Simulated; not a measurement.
# F on Mo(100): change of the work function, part 2 of 4

Wanted: Δφ(θ) for F/Mo(100), starting from the hollow site.

Plane-wave DFT, PBE, built-in PAW.

So far, work function, upper face (eV): step 2 (the clean slab) 3.83.

### Step 3. Adsorbate added, k-mesh 4×4×1, coverage 0.111 ML

System of this step: Mo36F (F/Mo(100)). The cell holds 37 atoms: 36 Mo and 1 F. Cell: a = 9.450 Å, b = 9.450 Å, c = 23.199 Å, α = 90.0°, β = 90.0°, γ = 90.0°. Vacuum lies along c.

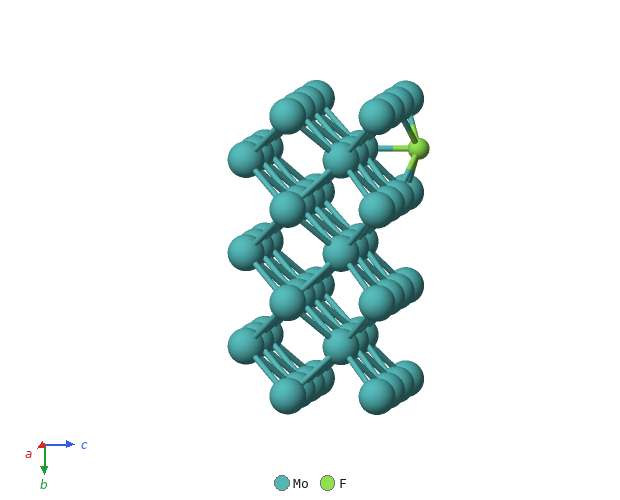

The cell of this step (molybdenum teal, fluorine green). Some periodic images of atoms are drawn too.

The clean slab as it ended is repeated in the plane and the adsorbate is set on one face; the cell's size fixes the coverage, and the k-mesh shrinks with it to keep the sampling density about even. Adsorbate and upper layers relax, since the dipole depends on the height.

input.yaml reads:

```yaml
crystal:
  lattice:
    - [9.45, 0.0, 0.0]
    - [0.0, 9.45, 0.0]
    - [0.0, 0.0, 23.1988362761]
  atoms:
    - { symbol: Mo, position: [0.1666666667, 0.1666666667, 0.3879504943] }
    - { symbol: Mo, position: [0.0, 0.0, 0.4558418308] }
    - { symbol: Mo, position: [0.1666666667, 0.1666666667, 0.5266200292] }
    - { symbol: Mo, position: [0.0, 0.0, 0.5861861394] }
    - { symbol: Mo, position: [0.1666666667, 0.5, 0.3879504943] }
    - { symbol: Mo, position: [0.0, 0.3333333333, 0.4558418308] }
    - { symbol: Mo, position: [0.1666666667, 0.5, 0.5266200292] }
    - { symbol: Mo, position: [0.0, 0.3333333333, 0.5861861394] }
    - { symbol: Mo, position: [0.1666666667, 0.8333333333, 0.3879504943] }
    - { symbol: Mo, position: [0.0, 0.6666666667, 0.4558418308] }
    - { symbol: Mo, position: [0.1666666667, 0.8333333333, 0.5266200292] }
    - { symbol: Mo, position: [0.0, 0.6666666667, 0.5861861394] }
    - { symbol: Mo, position: [0.5, 0.1666666667, 0.3879504943] }
    - { symbol: Mo, position: [0.3333333333, 0.0, 0.4558418308] }
    - { symbol: Mo, position: [0.5, 0.1666666667, 0.5266200292] }
    - { symbol: Mo, position: [0.3333333333, 0.0, 0.5861861394] }
    - { symbol: Mo, position: [0.5, 0.5, 0.3879504943] }
    - { symbol: Mo, position: [0.3333333333, 0.3333333333, 0.4558418308] }
    - { symbol: Mo, position: [0.5, 0.5, 0.5266200292] }
    - { symbol: Mo, position: [0.3333333333, 0.3333333333, 0.5861861394] }
    - { symbol: Mo, position: [0.5, 0.8333333333, 0.3879504943] }
    - { symbol: Mo, position: [0.3333333333, 0.6666666667, 0.4558418308] }
    - { symbol: Mo, position: [0.5, 0.8333333333, 0.5266200292] }
    - { symbol: Mo, position: [0.3333333333, 0.6666666667, 0.5861861394] }
    - { symbol: Mo, position: [0.8333333333, 0.1666666667, 0.3879504943] }
    - { symbol: Mo, position: [0.6666666667, 0.0, 0.4558418308] }
    - { symbol: Mo, position: [0.8333333333, 0.1666666667, 0.5266200292] }
    - { symbol: Mo, position: [0.6666666667, 0.0, 0.5861861394] }
    - { symbol: Mo, position: [0.8333333333, 0.5, 0.3879504943] }
    - { symbol: Mo, position: [0.6666666667, 0.3333333333, 0.4558418308] }
    - { symbol: Mo, position: [0.8333333333, 0.5, 0.5266200292] }
    - { symbol: Mo, position: [0.6666666667, 0.3333333333, 0.5861861394] }
    - { symbol: Mo, position: [0.8333333333, 0.8333333333, 0.3879504943] }
    - { symbol: Mo, position: [0.6666666667, 0.6666666667, 0.4558418308] }
    - { symbol: Mo, position: [0.8333333333, 0.8333333333, 0.5266200292] }
    - { symbol: Mo, position: [0.6666666667, 0.6666666667, 0.5861861394] }
    - { symbol: F, position: [0.1666666667, 0.1666666667, 0.6120495057] }
kpoints:
  mp_grid: { grid: [4, 4, 1] }
hamiltonian:
  xc: pbe
scf:
  occupations: { method: fermi_dirac, width: 0.1 }
  convergence: { dr2_threshold: 1.0e-08 }
efield:
  axis: 3
  dipole_correction: true
  ramp_position: 0.97
  ramp_width: 0.06
relax:
  f_tol: 0.02
  max_steps: 60
  constraints:
    - { sites: [0, 1, 4, 5, 8, 9, 12, 13, 16, 17, 20, 21, 24, 25, 28, 29, 32, 33] }
output:
  write_potential: true
  write_density: true
  volumetric_format: npy
```

On the command line:

```console
$ dft run input.yaml --threads 4 --pin off --max-ram 16384MiB --backend cpu --events-out ev --progress --plain --runs-dir out
```

Numbers of over 12 decimals in the logs are rounded to 6 here.

The log of the run:

```text
[...]
Crystal: 37 atoms, lattice volume = 2071.714 Å³
Basis set: ecut = 420 eV, 40517 PW (Γ), exchange–correlation on 128×128×320 points (8 copies of the dense FFT grid, shifted against one another)
Bands: 307, of which v1, the nominal top of the filled ones, is band 256 counted from 1 (255 counted from 0)
Symmetry: 8 space group operations
[...]
k-points: 6 of 16
[...]
SCF iter   1: F=—  HF=-179188.160957 eV  |F-HF|=—  |Δ(HF+E_count)|=         —  Δρ=7.79e-3  dr2=6.51e0  ethr=1.77e-3  p=0.031 e·Å  D=2.67e-3 V/Å  ΔV_dip=-0.06 eV  dr2_dipole=1.45e0  V_vac-E_F(+/−)=4.05/4.11 eV  ⟨swp⟩=10.2  Hψ=9239  notcnv=0
[...]
SCF iter  11: F=-179187.852284 eV  HF=-179187.852284 eV  |F-HF|=9.40e-9  |Δ(HF+E_count)|=   2.55e-8  Δρ=3.05e-7  dr2=3.34e-9  ethr=1.96e-12  p=0.074 e·Å  D=6.48e-3 V/Å  ΔV_dip=-0.15 eV  dr2_dipole=4.35e-13  V_vac-E_F(+/−)=3.71/3.86 eV  ⟨swp⟩=11.3  Hψ=13044  notcnv=0
SCF 1 converged in 11 iterations: F = -179187.852284 eV  dr2 = 3.34e-9
[...]
relax step   1: F+E_penalty+E_count = -179187.85228364 eV  Δ(F+E_penalty+E_count) = +0.000e0 eV  max|allowed force component| = 4.285e0 eV/Å  Δτ_max = 0.0000 Å  (11 SCF iters, accepted)
[...]
SCF iter  10: F=-179188.427799 eV  HF=-179188.427799 eV  |F-HF|=1.27e-8  |Δ(HF+E_count)|=   6.43e-8  Δρ=4.47e-7  dr2=6.80e-9  ethr=1.96e-12  p=0.058 e·Å  D=5.10e-3 V/Å  ΔV_dip=-0.12 eV  dr2_dipole=1.31e-10  V_vac-E_F(+/−)=3.74/3.86 eV  ⟨swp⟩=11.5  Hψ=13128  notcnv=0
SCF 2 converged in 10 iterations: F = -179188.427799 eV  dr2 = 6.80e-9
relax step   2: F+E_penalty+E_count = -179188.42779936 eV  Δ(F+E_penalty+E_count) = -5.755e-1 eV  max|allowed force component| = 1.832e0 eV/Å  Δτ_max = 0.1764 Å  (10 SCF iters, accepted)
SCF iter   1: F=—  HF=-179188.750363 eV  |F-HF|=—  |Δ(HF+E_count)|=         —  Δρ=3.84e-3  dr2=1.47e0  ethr=1.59e-3  p=0.058 e·Å  D=5.10e-3 V/Å  ΔV_dip=-0.12 eV  dr2_dipole=3.19e-1  V_vac-E_F(+/−)=3.76/3.88 eV  ⟨swp⟩=4.5  Hψ=4400  notcnv=0
[...]
SCF iter  11: F=-179188.674175 eV  HF=-179188.674175 eV  |F-HF|=7.16e-9  |Δ(HF+E_count)|=   1.88e-8  Δρ=1.81e-7  dr2=1.39e-9  ethr=1.96e-12  p=0.025 e·Å  D=2.21e-3 V/Å  ΔV_dip=-0.05 eV  dr2_dipole=1.64e-12  V_vac-E_F(+/−)=3.81/3.86 eV  ⟨swp⟩=9.5  Hψ=11588  notcnv=0
SCF 3 converged in 11 iterations: F = -179188.674175 eV  dr2 = 1.39e-9
relax step   3: F+E_penalty+E_count = -179188.67417520 eV  Δ(F+E_penalty+E_count) = -2.464e-1 eV  max|allowed force component| = 6.891e-1 eV/Å  Δτ_max = 0.2000 Å  (11 SCF iters, accepted)
[... from here on, the SCF cycles and remarks between the steps are left out ...]
relax step   4: F+E_penalty+E_count = -179188.77185861 eV  Δ(F+E_penalty+E_count) = -9.768e-2 eV  max|allowed force component| = 3.134e-1 eV/Å  Δτ_max = 0.1248 Å  (10 SCF iters, accepted)
relax step   5: F+E_penalty+E_count = -179188.90302699 eV  Δ(F+E_penalty+E_count) = -1.312e-1 eV  max|allowed force component| = 2.541e-1 eV/Å  Δτ_max = 0.1925 Å  (10 SCF iters, accepted)
relax step   6: F+E_penalty+E_count = -179189.01444899 eV  Δ(F+E_penalty+E_count) = -1.114e-1 eV  max|allowed force component| = 2.603e-1 eV/Å  Δτ_max = 0.1952 Å  (10 SCF iters, accepted)
relax step   7: F+E_penalty+E_count = -179189.09474008 eV  Δ(F+E_penalty+E_count) = -8.029e-2 eV  max|allowed force component| = 3.672e-1 eV/Å  Δτ_max = 0.1720 Å  (11 SCF iters, accepted)
relax step   8: F+E_penalty+E_count = -179189.15502141 eV  Δ(F+E_penalty+E_count) = -6.028e-2 eV  max|allowed force component| = 3.431e-1 eV/Å  Δτ_max = 0.1712 Å  (10 SCF iters, accepted)
relax step   9: F+E_penalty+E_count = -179189.17958547 eV  Δ(F+E_penalty+E_count) = -2.456e-2 eV  max|allowed force component| = 1.462e-1 eV/Å  Δτ_max = 0.0657 Å  (9 SCF iters, accepted)
relax step  10: F+E_penalty+E_count = -179189.17868192 eV  Δ(F+E_penalty+E_count) = +9.035e-4 eV  max|allowed force component| = 1.396e-1 eV/Å  Δτ_max = 0.0294 Å  (9 SCF iters, rejected (line search))
SCF iter   1: F=—  HF=-179189.183500 eV  |F-HF|=—  |Δ(HF+E_count)|=         —  Δρ=8.24e-4  dr2=3.17e-2  ethr=6.43e-5  p=-0.027 e·Å  D=-2.32e-3 V/Å  ΔV_dip=0.05 eV  dr2_dipole=3.42e-4  V_vac-E_F(+/−)=3.92/3.87 eV  ⟨swp⟩=2.0  Hψ=3139  notcnv=0
[...]
SCF iter   9: F=-179189.182934 eV  HF=-179189.182934 eV  |F-HF|=3.52e-9  |Δ(HF+E_count)|=   3.40e-8  Δρ=2.29e-7  dr2=2.67e-9  ethr=1.96e-12  p=-0.028 e·Å  D=-2.45e-3 V/Å  ΔV_dip=0.06 eV  dr2_dipole=1.72e-11  V_vac-E_F(+/−)=3.92/3.87 eV  ⟨swp⟩=10.3  Hψ=12315  notcnv=0
SCF 11 converged in 9 iterations: F = -179189.182934 eV  dr2 = 2.67e-9
relax step  11: F+E_penalty+E_count = -179189.18293366 eV  Δ(F+E_penalty+E_count) = -3.348e-3 eV  max|allowed force component| = 8.138e-3 eV/Å  Δτ_max = 0.0147 Å  (9 SCF iters, accepted)
NSCF: frozen V_eff on 6 k-points
[...]
SCF converged after 9 iterations
Free energy (F): -179189.182934 eV
[...]
Internal energy: -179187.750063 eV  (E = F + TS)
E sigma→0 (E₀):  -179188.466499 eV
Entropy (-TS):   -1.432870 eV (-38.726 meV/atom)
Fermi energy:    2.970719 eV
Dipole field:    D = -0.002453 V/Å  (p = -0.028080 e·Å, saw-weighted, corrected)
Work function:   Φ+ = 3.9248 eV   Φ− = 3.8680 eV
[...]
--- Forces (eV/Å), atoms counted from 1 ---
  atom   1  Mo    -0.00000000     0.00000000     1.46626852
  atom   2  Mo    -0.22373163    -0.22373163    -1.64860973
  atom   3  Mo    -0.00000000     0.00000000     0.00813798
  atom   4  Mo    -0.00127652    -0.00127652     0.00212657
  atom   5  Mo     0.00000000     0.05524867     1.64828747
  atom   6  Mo    -0.22373163     0.22373163    -1.64860973
  atom   7  Mo     0.00000000     0.00445614     0.00067889
  atom   8  Mo    -0.00127652     0.00127652     0.00212657
  atom   9  Mo     0.00000000    -0.05524867     1.64828747
  atom  10  Mo     0.02573968     0.00000000    -1.64441817
  atom  11  Mo     0.00000000    -0.00445614     0.00067889
  atom  12  Mo     0.00000796     0.00000000     0.00307091
  atom  13  Mo     0.05524867     0.00000000     1.64828747
  atom  14  Mo     0.22373163    -0.22373163    -1.64860973
  atom  15  Mo     0.00445614     0.00000000     0.00067889
  atom  16  Mo     0.00127652    -0.00127652     0.00212657
  atom  17  Mo     0.03479854     0.03479854     1.73156393
  atom  18  Mo     0.22373163     0.22373163    -1.64860973
  atom  19  Mo    -0.00054227    -0.00054227    -0.00420248
  atom  20  Mo     0.00127652     0.00127652     0.00212657
  atom  21  Mo     0.03479854    -0.03479854     1.73156393
  atom  22  Mo    -0.02573968     0.00000000    -1.64441817
  atom  23  Mo    -0.00054227     0.00054227    -0.00420248
  atom  24  Mo    -0.00000796     0.00000000     0.00307091
  atom  25  Mo    -0.05524867     0.00000000     1.64828747
  atom  26  Mo     0.00000000     0.02573968    -1.64441817
  atom  27  Mo    -0.00445614     0.00000000     0.00067889
  atom  28  Mo     0.00000000     0.00000796     0.00307091
  atom  29  Mo    -0.03479854     0.03479854     1.73156393
  atom  30  Mo     0.00000000    -0.02573968    -1.64441817
  atom  31  Mo     0.00054227    -0.00054227    -0.00420248
  atom  32  Mo     0.00000000    -0.00000796     0.00307091
  atom  33  Mo    -0.03479854    -0.03479854     1.73156393
  atom  34  Mo    -0.00000000     0.00000000    -1.83666464
  atom  35  Mo     0.00054227     0.00054227    -0.00420248
  atom  36  Mo     0.00000000     0.00000000     0.00521444
  atom  37  F     -0.00000000     0.00000000     0.00303307
  max |Σ_I F_I| component: 2.11e-5 eV/Å
--- Band table (eV; the first three rows and the last of 6) ---
  k-point 0: bands = [... 252 lower, 2.8070, 2.8231, 2.8903, 2.8903, 2.9212, 3.0526, 3.2181, 3.2181, ... 47 higher]
  k-point 1: bands = [... 252 lower, 2.7948, 2.9432, 2.9510, 3.0001, 3.0304, 3.0641, 3.1052, 3.1385, ... 47 higher]
  k-point 2: bands = [... 252 lower, 2.8272, 2.8426, 2.8705, 2.9050, 2.9296, 3.1080, 3.1299, 3.2175, ... 47 higher]
  k-point 5: bands = [... 252 lower, 2.8200, 2.8638, 2.8670, 2.9573, 2.9599, 2.9599, 3.1381, 3.1581, ... 47 higher]
--- Relaxed structure (11 steps of the walk, 10 accepted, 0 SCFs on fresh bases) ---
  F+E_penalty+E_count = -179189.18293366 eV   max|allowed force component| = 8.138e-3 eV/Å
  atoms:
    - { symbol: Mo, position: [0.166667, 0.166667, 0.387950] }
    - { symbol: Mo, position: [1.6666659794015235e-11, 1.6666659794015235e-11, 0.455842] }
    - { symbol: Mo, position: [0.166667, 0.166667, 0.520653] }
    - { symbol: Mo, position: [0.013626, 0.013626, 0.588211] }
    - { symbol: Mo, position: [0.166667, 0.500000, 0.387950] }
    - { symbol: Mo, position: [1.6666659794015235e-11, 0.333333, 0.455842] }
    - { symbol: Mo, position: [0.166667, 0.500825, 0.526709] }
    - { symbol: Mo, position: [0.013626, 0.319708, 0.588211] }
    - { symbol: Mo, position: [0.166667, 0.833333, 0.387950] }
    - { symbol: Mo, position: [1.6666659794015235e-11, 0.666667, 0.455842] }
    - { symbol: Mo, position: [0.166667, 0.832508, 0.526709] }
    - { symbol: Mo, position: [-0.00570042, 0.666667, 0.585996] }
    - { symbol: Mo, position: [0.500000, 0.166667, 0.387950] }
    - { symbol: Mo, position: [0.333333, 1.6666659794015235e-11, 0.455842] }
    - { symbol: Mo, position: [0.500825, 0.166667, 0.526709] }
    - { symbol: Mo, position: [0.319708, 0.013626, 0.588211] }
    - { symbol: Mo, position: [0.500000, 0.500000, 0.387950] }
    - { symbol: Mo, position: [0.333333, 0.333333, 0.455842] }
    - { symbol: Mo, position: [0.499112, 0.499112, 0.526958] }
    - { symbol: Mo, position: [0.319708, 0.319708, 0.588211] }
    - { symbol: Mo, position: [0.500000, 0.833333, 0.387950] }
    - { symbol: Mo, position: [0.333333, 0.666667, 0.455842] }
    - { symbol: Mo, position: [0.499112, 0.834221, 0.526958] }
    - { symbol: Mo, position: [0.339034, 0.666667, 0.585996] }
    - { symbol: Mo, position: [0.833333, 0.166667, 0.387950] }
    - { symbol: Mo, position: [0.666667, 1.6666659794015235e-11, 0.455842] }
    - { symbol: Mo, position: [0.832508, 0.166667, 0.526709] }
    - { symbol: Mo, position: [0.666667, -0.00570042, 0.585996] }
    - { symbol: Mo, position: [0.833333, 0.500000, 0.387950] }
    - { symbol: Mo, position: [0.666667, 0.333333, 0.455842] }
    - { symbol: Mo, position: [0.834221, 0.499112, 0.526958] }
    - { symbol: Mo, position: [0.666667, 0.339034, 0.585996] }
    - { symbol: Mo, position: [0.833333, 0.833333, 0.387950] }
    - { symbol: Mo, position: [0.666667, 0.666667, 0.455842] }
    - { symbol: Mo, position: [0.834221, 0.834221, 0.526958] }
    - { symbol: Mo, position: [0.666667, 0.666667, 0.585231] }
    - { symbol: F, position: [0.166667, 0.166667, 0.650189] }
```

Wall time 27 min (4 threads of Arm Neoverse V1, shared host); peak memory 11 GiB; 1.8 h of CPU time.

This run has no spin polarisation although its electron count is odd.

Relaxation path:

```csv
step,energy less that of the first step (eV),largest force component (eV/Å)
1,0.0000,4.2847
2,-0.5755,1.8320
3,-0.8219,0.6891
4,-0.9196,0.3134
5,-1.0507,0.2541
6,-1.1622,0.2603
7,-1.2425,0.3672
8,-1.3027,0.3431
9,-1.3273,0.1462
10,-1.3264,0.1396
11,-1.3307,0.0081
```

Relaxation step 10 was tried and not accepted.

Forces are held to the 8 operations that the run works with; a distortion that breaks them can't arise in this run.

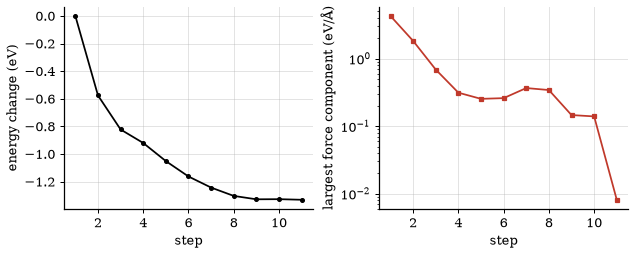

Energy and largest force along the relaxation.

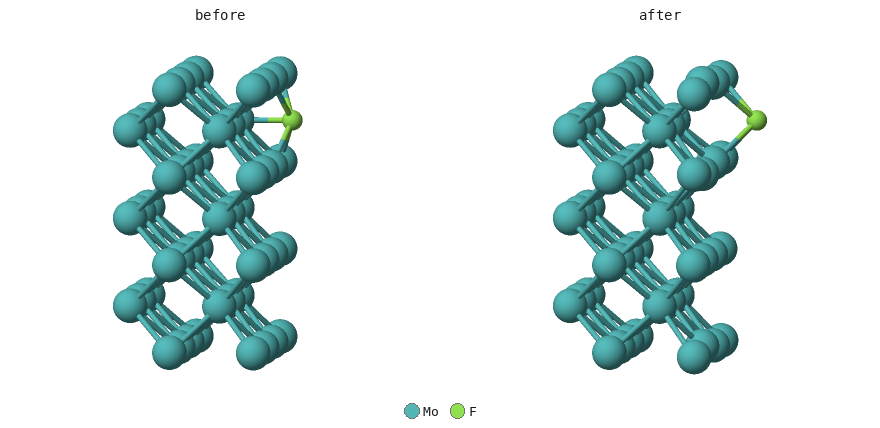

Before and after, at one scale.

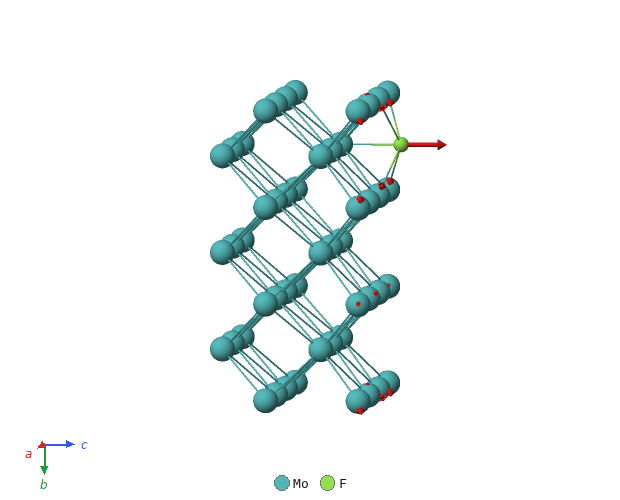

Displacements in the relaxation, exaggerated; the longest in the cell stands for 0.88 Å. Some periodic images of atoms are drawn too.

The atoms that moved most (Å):

```csv
atom,dx,dy,dz,length
F37,0.000,0.000,0.885,0.885
Mo20,-0.129,-0.129,0.047,0.188
Mo16,-0.129,0.129,0.047,0.188
Mo8,0.129,-0.129,0.047,0.188
Mo4,0.129,0.129,0.047,0.188
Mo3,0.000,0.000,-0.138,0.138
Mo28,0.000,-0.054,-0.004,0.054
Mo12,-0.054,0.000,-0.004,0.054
```

Final coordinates:

```xyz
37
Lattice="9.4500 0.0000 0.0000 0.0000 9.4500 0.0000 0.0000 0.0000 23.1988" Properties=species:S:1:pos:R:3
Mo    1.5750    1.5750    9.0000
Mo    0.0000    0.0000   10.5750
Mo    1.5750    1.5750   12.0785
Mo    0.1288    0.1288   13.6458
Mo    1.5750    4.7250    9.0000
Mo    0.0000    3.1500   10.5750
Mo    1.5750    4.7328   12.2190
Mo    0.1288    3.0212   13.6458
Mo    1.5750    7.8750    9.0000
Mo    0.0000    6.3000   10.5750
Mo    1.5750    7.8672   12.2190
Mo   -0.0539    6.3000   13.5944
Mo    4.7250    1.5750    9.0000
Mo    3.1500    0.0000   10.5750
Mo    4.7328    1.5750   12.2190
Mo    3.0212    0.1288   13.6458
Mo    4.7250    4.7250    9.0000
Mo    3.1500    3.1500   10.5750
Mo    4.7166    4.7166   12.2248
Mo    3.0212    3.0212   13.6458
Mo    4.7250    7.8750    9.0000
Mo    3.1500    6.3000   10.5750
Mo    4.7166    7.8834   12.2248
Mo    3.2039    6.3000   13.5944
Mo    7.8750    1.5750    9.0000
Mo    6.3000    0.0000   10.5750
Mo    7.8672    1.5750   12.2190
Mo    6.3000   -0.0539   13.5944
Mo    7.8750    4.7250    9.0000
Mo    6.3000    3.1500   10.5750
Mo    7.8834    4.7166   12.2248
Mo    6.3000    3.2039   13.5944
Mo    7.8750    7.8750    9.0000
Mo    6.3000    6.3000   10.5750
Mo    7.8834    7.8834   12.2248
Mo    6.3000    6.3000   13.5767
F     1.5750    1.5750   15.0836
```

Numbers from this step:

```
energy at zero smearing        : -179188.4665 eV
work function, upper face      : 3.925 eV
work function, lower face      : 3.868 eV
dipole along the normal        : -0.02808 e·Å
step between the vacuum levels : 0.05690 eV
```

Running mean over 1.575 Å of the planar mean; the ramp of the sawtooth is left out. Table of electron's electrostatic potential energy less the Fermi level by z:

```csv
z (Å),electron's electrostatic potential energy less the Fermi level (eV)
4,3.87
6,3.78
8,-2.54
10,-12.3
12,-12.7
14,-9.54
16,3.46
18,3.92
20,3.92
```

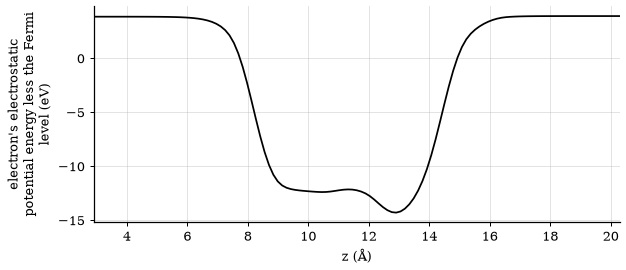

Electron's electrostatic potential energy less the Fermi level, plotted against z.

The relaxation took 11 steps and lowered the energy by 1.3 eV; the largest force on the free atoms ends at 0.0081 eV/Å.

The covered face has 3.92 eV, +0.09 eV against the clean one; the bare back face has moved by +0.01 eV, a measure of how thin the slab is.

[end of part 2 of 4]

[Logs are printed without paths, hosts, clocks, repeated set-up lines and the standing remarks that a program may print on its own settings, such as how far it seeks lower states.]

[Hosts, paths, dates, database ids (printed as entryN), source tags and the programs' standing remarks are cut or masked in the printed files.]

[Maps of the electrostatic potential energy from the program leave out the sawtooth potential of an applied field or a dipole correction, so their vacuum need not be flat; planar profiles and work functions include it.]
